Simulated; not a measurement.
**GaSiNH$_{6}$Cl$_{2}$: molecular dynamics (part 1 of 3)**

GaSiNH$_{6}$Cl$_{2}$, computed with RKS PBE/def2-SVP.

It belongs to a series of runs on one base structure; here: dynamics from the highest image of the converged band.

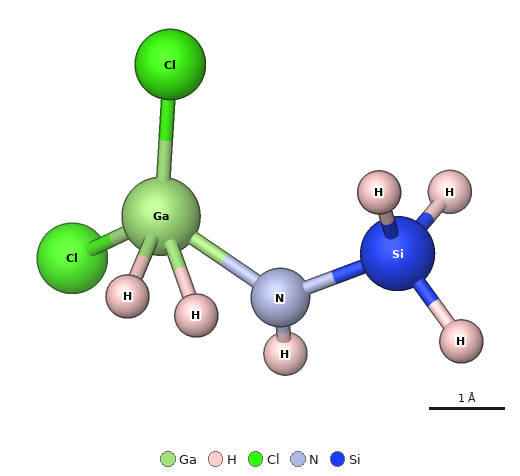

Fig. 1: The structure as given in the input (ball-and-stick view, seen at a tilt). Sticks mark near contacts. Bond lengths as drawn: Cl–Ga 2.16 Å, Ga–H 1.85 to 1.86 Å, Ga–N 1.97 Å, H–N 1.03 Å, H–Si 1.50 Å and N–Si 1.78 Å.

The input:
```yaml
crystal:
  periodic: [false, false, false]
  atoms:
    - { symbol: Ga, position_ang: [0.037829, -0.529305, -0.143444] }
    - { symbol: H, position_ang: [-0.528817, 0.507967, 1.281523] }
    - { symbol: Cl, position_ang: [2.039848, 0.061143, -0.700551] }
    - { symbol: Cl, position_ang: [-1.560602, -0.647537, -1.595136] }
    - { symbol: "N", position_ang: [-0.093633, -1.808471, 1.352433] }
    - { symbol: H, position_ang: [-0.950029, -2.379519, 1.281227] }
    - { symbol: Si, position_ang: [1.270649, -2.65663, 2.129244] }
    - { symbol: H, position_ang: [1.880735, -3.70162, 1.23449] }
    - { symbol: H, position_ang: [2.302433, -1.623386, 2.469017] }
    - { symbol: H, position_ang: [0.767656, -3.322902, 3.380122] }
    - { symbol: H, position_ang: [-0.439266, -0.41014, 1.649974] }
basis:
  gaussian: { orbitals: def2-SVP }
hamiltonian:
  xc: pbe
md:
  timestep: 0.5
  n_steps: 200
  ensemble: nve
  temperature: 100.0
  initial_velocities: maxwell_boltzmann
  seed: 9151
```

Hardware: 4 threads of Arm Neoverse V1, 24 GiB of memory available, shared host.

Run as:
```bash
dft run input.yaml --threads 4 --pin off --max-ram 5120MiB --backend cpu --events-out ev --progress --plain --runs-dir out
```

What the program printed:
```
Engine: dft, aarch64-unknown-linux-gnu
Functional definition: PBE
  parameter kappa = 0.804
  parameter beta = 0.06672455060314922
  exchange = pbe_x(kappa = kappa, mu = beta*pi^2/3)
  correlation = pbe_c(beta = beta)
1461 factors; their error is unknown
mean field evaluation 1: about -86839.6553 eV, gradient 6.9e1 eV
mean field evaluation 2: about -86788.0326 eV, gradient 1.4e2 eV
mean field evaluation 4: about -86848.2069 eV, gradient 1.5e1 eV
mean field evaluation 8: about -86848.6352 eV, gradient 1.9e-1 eV
mean field evaluation 16: about -86848.5438 eV, gradient 3.2e-4 eV
mean field -86848.54377063 eV, -3191.6251155132 hartree, gradient 3.0e-5 eV, S^2 0.000000; 0 other end points of the search recorded, 0 dependent functions left out
the calculation of the forces begins
reference -86848.54381414 eV, -3191.6251171123 hartree; 46, 46 occupied and 84, 84 virtual orbitals, 1461 factors
md step     0: t =     0.00 fs  T =   100.0 K  F+E_penalty+E_count = -86848.54377063 eV  E_kin = 0.116334 eV  conserved = -86848.42743663 eV  (29 SCF iters)
these checks for a lower state are left out or cut short: starts, cluster_reference, orbital_swaps, neighbouring_geometries, increment
1461 factors; their error is unknown
mean field -86848.54157639 eV, -3191.6250348766 hartree, gradient 8.6e-6 eV, S^2 0.000000; 0 other end points of the search recorded, 0 dependent functions left out
the calculation of the forces begins
reference -86848.54161990 eV, -3191.6250364756 hartree; 46, 46 occupied and 84, 84 virtual orbitals, 1461 factors
md step     1: t =     0.50 fs  T =    98.1 K  F+E_penalty+E_count = -86848.54157639 eV  E_kin = 0.114162 eV  conserved = -86848.42741415 eV  (32 SCF iters)
[... from here on the SCF iterations and repeated set-up lines of each step are left out, up to the last step ...]
md step     2: t =     1.00 fs  T =    93.0 K  F+E_penalty+E_count = -86848.53556492 eV  E_kin = 0.108213 eV  conserved = -86848.42735186 eV  (32 SCF iters)
md step     3: t =     1.50 fs  T =    85.5 K  F+E_penalty+E_count = -86848.52672614 eV  E_kin = 0.099461 eV  conserved = -86848.42726537 eV  (32 SCF iters)
md step     4: t =     2.00 fs  T =    76.7 K  F+E_penalty+E_count = -86848.51641677 eV  E_kin = 0.089238 eV  conserved = -86848.42717895 eV  (32 SCF iters)
md step     5: t =     2.50 fs  T =    67.8 K  F+E_penalty+E_count = -86848.50599302 eV  E_kin = 0.078880 eV  conserved = -86848.42711316 eV  (32 SCF iters)
md step     6: t =     3.00 fs  T =    59.7 K  F+E_penalty+E_count = -86848.49649390 eV  E_kin = 0.069417 eV  conserved = -86848.42707698 eV  (32 SCF iters)
md step     7: t =     3.50 fs  T =    52.8 K  F+E_penalty+E_count = -86848.48849809 eV  E_kin = 0.061431 eV  conserved = -86848.42706666 eV  (32 SCF iters)
md step     8: t =     4.00 fs  T =    47.4 K  F+E_penalty+E_count = -86848.48218369 eV  E_kin = 0.055115 eV  conserved = -86848.42706887 eV  (32 SCF iters)
md step     9: t =     4.50 fs  T =    43.4 K  F+E_penalty+E_count = -86848.47752268 eV  E_kin = 0.050451 eV  conserved = -86848.42707136 eV  (32 SCF iters)
md step    10: t =     5.00 fs  T =    40.8 K  F+E_penalty+E_count = -86848.47447436 eV  E_kin = 0.047406 eV  conserved = -86848.42706800 eV  (32 SCF iters)
md step    11: t =     5.50 fs  T =    39.6 K  F+E_penalty+E_count = -86848.47308232 eV  E_kin = 0.046021 eV  conserved = -86848.42706109 eV  (32 SCF iters)
md step    12: t =     6.00 fs  T =    39.9 K  F+E_penalty+E_count = -86848.47344405 eV  E_kin = 0.046386 eV  conserved = -86848.42705849 eV  (32 SCF iters)
md step    13: t =     6.50 fs  T =    41.7 K  F+E_penalty+E_count = -86848.47559288 eV  E_kin = 0.048524 eV  conserved = -86848.42706880 eV  (32 SCF iters)
md step    14: t =     7.00 fs  T =    44.9 K  F+E_penalty+E_count = -86848.47936286 eV  E_kin = 0.052265 eV  conserved = -86848.42709747 eV  (32 SCF iters)
md step    15: t =     7.50 fs  T =    49.1 K  F+E_penalty+E_count = -86848.48430215 eV  E_kin = 0.057157 eV  conserved = -86848.42714472 eV  (32 SCF iters)
md step    16: t =     8.00 fs  T =    53.7 K  F+E_penalty+E_count = -86848.48967551 eV  E_kin = 0.062472 eV  conserved = -86848.42720359 eV  (32 SCF iters)
md step    17: t =     8.50 fs  T =    57.9 K  F+E_penalty+E_count = -86848.49457414 eV  E_kin = 0.067312 eV  conserved = -86848.42726195 eV  (32 SCF iters)
md step    18: t =     9.00 fs  T =    60.9 K  F+E_penalty+E_count = -86848.49811434 eV  E_kin = 0.070811 eV  conserved = -86848.42730310 eV  (30 SCF iters)
md step    19: t =     9.50 fs  T =    62.2 K  F+E_penalty+E_count = -86848.49969007 eV  E_kin = 0.072378 eV  conserved = -86848.42731207 eV  (32 SCF iters)
md step    20: t =    10.00 fs  T =    61.8 K  F+E_penalty+E_count = -86848.49920236 eV  E_kin = 0.071922 eV  conserved = -86848.42728065 eV  (32 SCF iters)
md step    21: t =    10.50 fs  T =    60.1 K  F+E_penalty+E_count = -86848.49717788 eV  E_kin = 0.069965 eV  conserved = -86848.42721298 eV  (31 SCF iters)
md step    22: t =    11.00 fs  T =    58.1 K  F+E_penalty+E_count = -86848.49469309 eV  E_kin = 0.067565 eV  conserved = -86848.42712795 eV  (31 SCF iters)
md step    23: t =    11.50 fs  T =    56.8 K  F+E_penalty+E_count = -86848.49307596 eV  E_kin = 0.066021 eV  conserved = -86848.42705457 eV  (31 SCF iters)
md step    24: t =    12.00 fs  T =    57.1 K  F+E_penalty+E_count = -86848.49345854 eV  E_kin = 0.066438 eV  conserved = -86848.42702098 eV  (31 SCF iters)
md step    25: t =    12.50 fs  T =    59.6 K  F+E_penalty+E_count = -86848.49634953 eV  E_kin = 0.069308 eV  conserved = -86848.42704140 eV  (31 SCF iters)
md step    26: t =    13.00 fs  T =    63.9 K  F+E_penalty+E_count = -86848.50142198 eV  E_kin = 0.074313 eV  conserved = -86848.42710870 eV  (31 SCF iters)
md step    27: t =    13.50 fs  T =    69.1 K  F+E_penalty+E_count = -86848.50762579 eV  E_kin = 0.080428 eV  conserved = -86848.42719774 eV  (31 SCF iters)
md step    28: t =    14.00 fs  T =    74.2 K  F+E_penalty+E_count = -86848.51357651 eV  E_kin = 0.086301 eV  conserved = -86848.42727571 eV  (32 SCF iters)
md step    29: t =    14.50 fs  T =    78.0 K  F+E_penalty+E_count = -86848.51805111 eV  E_kin = 0.090733 eV  conserved = -86848.42731788 eV  (32 SCF iters)
md step    30: t =    15.00 fs  T =    80.0 K  F+E_penalty+E_count = -86848.52038121 eV  E_kin = 0.093068 eV  conserved = -86848.42731326 eV  (32 SCF iters)
md step    31: t =    15.50 fs  T =    80.3 K  F+E_penalty+E_count = -86848.52062712 eV  E_kin = 0.093360 eV  conserved = -86848.42726725 eV  (32 SCF iters)
md step    32: t =    16.00 fs  T =    79.4 K  F+E_penalty+E_count = -86848.51950889 eV  E_kin = 0.092315 eV  conserved = -86848.42719432 eV  (32 SCF iters)
md step    33: t =    16.50 fs  T =    78.3 K  F+E_penalty+E_count = -86848.51817378 eV  E_kin = 0.091060 eV  conserved = -86848.42711391 eV  (32 SCF iters)
md step    34: t =    17.00 fs  T =    78.1 K  F+E_penalty+E_count = -86848.51789200 eV  E_kin = 0.090849 eV  conserved = -86848.42704312 eV  (32 SCF iters)
md step    35: t =    17.50 fs  T =    79.8 K  F+E_penalty+E_count = -86848.51977871 eV  E_kin = 0.092784 eV  conserved = -86848.42699452 eV  (32 SCF iters)
md step    36: t =    18.00 fs  T =    83.9 K  F+E_penalty+E_count = -86848.52459721 eV  E_kin = 0.097623 eV  conserved = -86848.42697460 eV  (32 SCF iters)
md step    37: t =    18.50 fs  T =    90.8 K  F+E_penalty+E_count = -86848.53266775 eV  E_kin = 0.105685 eV  conserved = -86848.42698270 eV  (30 SCF iters)
md step    38: t =    19.00 fs  T =   100.5 K  F+E_penalty+E_count = -86848.54387881 eV  E_kin = 0.116865 eV  conserved = -86848.42701393 eV  (32 SCF iters)
md step    39: t =    19.50 fs  T =   112.4 K  F+E_penalty+E_count = -86848.55776440 eV  E_kin = 0.130701 eV  conserved = -86848.42706307 eV  (32 SCF iters)
md step    40: t =    20.00 fs  T =   125.9 K  F+E_penalty+E_count = -86848.57359757 eV  E_kin = 0.146471 eV  conserved = -86848.42712609 eV  (32 SCF iters)
md step    41: t =    20.50 fs  T =   140.3 K  F+E_penalty+E_count = -86848.59046724 eV  E_kin = 0.163268 eV  conserved = -86848.42719945 eV  (31 SCF iters)
md step    42: t =    21.00 fs  T =   154.8 K  F+E_penalty+E_count = -86848.60735040 eV  E_kin = 0.180076 eV  conserved = -86848.42727459 eV  (30 SCF iters)
md step    43: t =    21.50 fs  T =   168.4 K  F+E_penalty+E_count = -86848.62325902 eV  E_kin = 0.195929 eV  conserved = -86848.42733032 eV  (30 SCF iters)
md step    44: t =    22.00 fs  T =   180.7 K  F+E_penalty+E_count = -86848.63755568 eV  E_kin = 0.210220 eV  conserved = -86848.42733615 eV  (30 SCF iters)
md step    45: t =    22.50 fs  T =   191.8 K  F+E_penalty+E_count = -86848.65038569 eV  E_kin = 0.223116 eV  conserved = -86848.42727019 eV  (30 SCF iters)
md step    46: t =    23.00 fs  T =   202.7 K  F+E_penalty+E_count = -86848.66292817 eV  E_kin = 0.235773 eV  conserved = -86848.42715510 eV  (30 SCF iters)
md step    47: t =    23.50 fs  T =   214.9 K  F+E_penalty+E_count = -86848.67701367 eV  E_kin = 0.249953 eV  conserved = -86848.42706090 eV  (30 SCF iters)
md step    48: t =    24.00 fs  T =   229.5 K  F+E_penalty+E_count = -86848.69405697 eV  E_kin = 0.266992 eV  conserved = -86848.42706480 eV  (30 SCF iters)
md step    49: t =    24.50 fs  T =   246.5 K  F+E_penalty+E_count = -86848.71395760 eV  E_kin = 0.286778 eV  conserved = -86848.42717985 eV  (31 SCF iters)
md step    50: t =    25.00 fs  T =   264.4 K  F+E_penalty+E_count = -86848.73495187 eV  E_kin = 0.307618 eV  conserved = -86848.42733434 eV  (31 SCF iters)
md step    51: t =    25.50 fs  T =   281.3 K  F+E_penalty+E_count = -86848.75467652 eV  E_kin = 0.327246 eV  conserved = -86848.42743004 eV  (31 SCF iters)
md step    52: t =    26.00 fs  T =   295.9 K  F+E_penalty+E_count = -86848.77163546 eV  E_kin = 0.344222 eV  conserved = -86848.42741387 eV  (31 SCF iters)
md step    53: t =    26.50 fs  T =   308.4 K  F+E_penalty+E_count = -86848.78602668 eV  E_kin = 0.358726 eV  conserved = -86848.42730094 eV  (31 SCF iters)
md step    54: t =    27.00 fs  T =   320.1 K  F+E_penalty+E_count = -86848.79954882 eV  E_kin = 0.372399 eV  conserved = -86848.42715015 eV  (31 SCF iters)
md step    55: t =    27.50 fs  T =   333.1 K  F+E_penalty+E_count = -86848.81451876 eV  E_kin = 0.387492 eV  conserved = -86848.42702680 eV  (31 SCF iters)
md step    56: t =    28.00 fs  T =   348.9 K  F+E_penalty+E_count = -86848.83284907 eV  E_kin = 0.405869 eV  conserved = -86848.42698046 eV  (29 SCF iters)
md step    57: t =    28.50 fs  T =   368.1 K  F+E_penalty+E_count = -86848.85525802 eV  E_kin = 0.428222 eV  conserved = -86848.42703634 eV  (29 SCF iters)
md step    58: t =    29.00 fs  T =   390.0 K  F+E_penalty+E_count = -86848.88086880 eV  E_kin = 0.453676 eV  conserved = -86848.42719286 eV  (30 SCF iters)
md step    59: t =    29.50 fs  T =   412.5 K  F+E_penalty+E_count = -86848.90725703 eV  E_kin = 0.479840 eV  conserved = -86848.42741657 eV  (31 SCF iters)
md step    60: t =    30.00 fs  T =   432.7 K  F+E_penalty+E_count = -86848.93102878 eV  E_kin = 0.503395 eV  conserved = -86848.42763389 eV  (30 SCF iters)
md step    61: t =    30.50 fs  T =   448.1 K  F+E_penalty+E_count = -86848.94901752 eV  E_kin = 0.521281 eV  conserved = -86848.42773669 eV  (30 SCF iters)
md step    62: t =    31.00 fs  T =   457.6 K  F+E_penalty+E_count = -86848.95994601 eV  E_kin = 0.532315 eV  conserved = -86848.42763117 eV  (31 SCF iters)
md step    63: t =    31.50 fs  T =   462.8 K  F+E_penalty+E_count = -86848.96576099 eV  E_kin = 0.538433 eV  conserved = -86848.42732797 eV  (30 SCF iters)
md step    64: t =    32.00 fs  T =   467.8 K  F+E_penalty+E_count = -86848.97127207 eV  E_kin = 0.544264 eV  conserved = -86848.42700843 eV  (30 SCF iters)
md step    65: t =    32.50 fs  T =   476.6 K  F+E_penalty+E_count = -86848.98133360 eV  E_kin = 0.554410 eV  conserved = -86848.42692377 eV  (30 SCF iters)
md step    66: t =    33.00 fs  T =   490.0 K  F+E_penalty+E_count = -86848.99718933 eV  E_kin = 0.570035 eV  conserved = -86848.42715461 eV  (31 SCF iters)
md step    67: t =    33.50 fs  T =   505.3 K  F+E_penalty+E_count = -86849.01533475 eV  E_kin = 0.587816 eV  conserved = -86848.42751829 eV  (32 SCF iters)
md step    68: t =    34.00 fs  T =   517.9 K  F+E_penalty+E_count = -86849.03019963 eV  E_kin = 0.602455 eV  conserved = -86848.42774469 eV  (31 SCF iters)
md step    69: t =    34.50 fs  T =   524.7 K  F+E_penalty+E_count = -86849.03815919 eV  E_kin = 0.610452 eV  conserved = -86848.42770731 eV  (32 SCF iters)
md step    70: t =    35.00 fs  T =   526.2 K  F+E_penalty+E_count = -86849.03956726 eV  E_kin = 0.612101 eV  conserved = -86848.42746604 eV  (31 SCF iters)
md step    71: t =    35.50 fs  T =   525.1 K  F+E_penalty+E_count = -86849.03799484 eV  E_kin = 0.610826 eV  conserved = -86848.42716931 eV  (31 SCF iters)
md step    72: t =    36.00 fs  T =   525.2 K  F+E_penalty+E_count = -86849.03798793 eV  E_kin = 0.611032 eV  conserved = -86848.42695588 eV  (32 SCF iters)
md step    73: t =    36.50 fs  T =   529.5 K  F+E_penalty+E_count = -86849.04286136 eV  E_kin = 0.615951 eV  conserved = -86848.42691062 eV  (32 SCF iters)
md step    74: t =    37.00 fs  T =   538.3 K  F+E_penalty+E_count = -86849.05331060 eV  E_kin = 0.626255 eV  conserved = -86848.42705550 eV  (30 SCF iters)
md step    75: t =    37.50 fs  T =   549.9 K  F+E_penalty+E_count = -86849.06705299 eV  E_kin = 0.639706 eV  conserved = -86848.42734709 eV  (30 SCF iters)
md step    76: t =    38.00 fs  T =   560.3 K  F+E_penalty+E_count = -86849.07955113 eV  E_kin = 0.651875 eV  conserved = -86848.42767595 eV  (29 SCF iters)
md step    77: t =    38.50 fs  T =   565.6 K  F+E_penalty+E_count = -86849.08581997 eV  E_kin = 0.657945 eV  conserved = -86848.42787482 eV  (30 SCF iters)
md step    78: t =    39.00 fs  T =   563.2 K  F+E_penalty+E_count = -86849.08302834 eV  E_kin = 0.655237 eV  conserved = -86848.42779168 eV  (30 SCF iters)
md step    79: t =    39.50 fs  T =   554.7 K  F+E_penalty+E_count = -86849.07273327 eV  E_kin = 0.645317 eV  conserved = -86848.42741618 eV  (30 SCF iters)
md step    80: t =    40.00 fs  T =   544.8 K  F+E_penalty+E_count = -86849.06082080 eV  E_kin = 0.633845 eV  conserved = -86848.42697537 eV  (30 SCF iters)
md step    81: t =    40.50 fs  T =   539.1 K  F+E_penalty+E_count = -86849.05400898 eV  E_kin = 0.627212 eV  conserved = -86848.42679694 eV  (32 SCF iters)
md step    82: t =    41.00 fs  T =   539.8 K  F+E_penalty+E_count = -86849.05500339 eV  E_kin = 0.627996 eV  conserved = -86848.42700733 eV  (32 SCF iters)
md step    83: t =    41.50 fs  T =   544.3 K  F+E_penalty+E_count = -86849.06066320 eV  E_kin = 0.633261 eV  conserved = -86848.42740266 eV  (32 SCF iters)
md step    84: t =    42.00 fs  T =   547.8 K  F+E_penalty+E_count = -86849.06494840 eV  E_kin = 0.637275 eV  conserved = -86848.42767309 eV  (32 SCF iters)
md step    85: t =    42.50 fs  T =   546.6 K  F+E_penalty+E_count = -86849.06354554 eV  E_kin = 0.635876 eV  conserved = -86848.42766976 eV  (30 SCF iters)
md step    86: t =    43.00 fs  T =   540.5 K  F+E_penalty+E_count = -86849.05625344 eV  E_kin = 0.628801 eV  conserved = -86848.42745200 eV  (30 SCF iters)
md step    87: t =    43.50 fs  T =   532.2 K  F+E_penalty+E_count = -86849.04626076 eV  E_kin = 0.619090 eV  conserved = -86848.42717060 eV  (30 SCF iters)
md step    88: t =    44.00 fs  T =   525.1 K  F+E_penalty+E_count = -86849.03787269 eV  E_kin = 0.610908 eV  conserved = -86848.42696430 eV  (30 SCF iters)
```

Run time: the PBE/def2-SVP dynamics run behind this (11 atoms in its input) took 6.1 min (wall time) on 4 threads of Arm Neoverse V1. The machine was shared, and the program was a development build.
